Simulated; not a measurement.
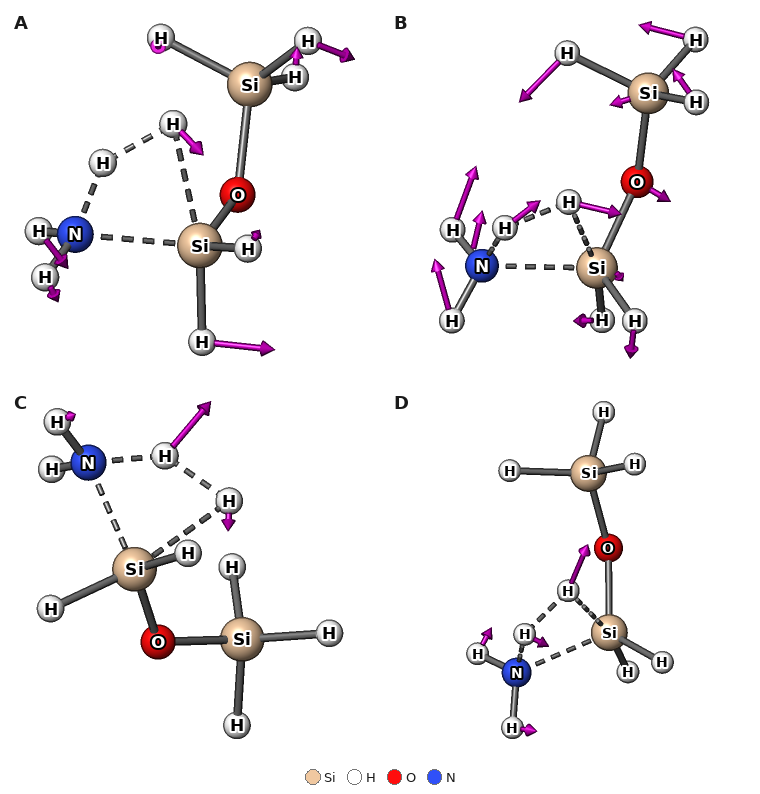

4 normal modes of one molecule or complex, as arrows. Broken sticks mark bonds that form or break. Harmonic vibrations computed with RKS PBE0-D4/def2-TZVP at a stationary point of the same level. It is a saddle point of order 1.

**Match the panels to the wavenumbers 82 cm⁻¹, 941 cm⁻¹, 1464 cm⁻¹, 1957 cm⁻¹.**

A: 941 cm⁻¹
B: 82 cm⁻¹
C: 1957 cm⁻¹
D: 1464 cm⁻¹

Time and hardware: the PBE0-D4/def2-TZVP vibrational analysis behind this (13 atoms in its input) took 91 s of wall time on 8 threads of Arm Neoverse V1. The host was shared with other jobs. The program was a development build.
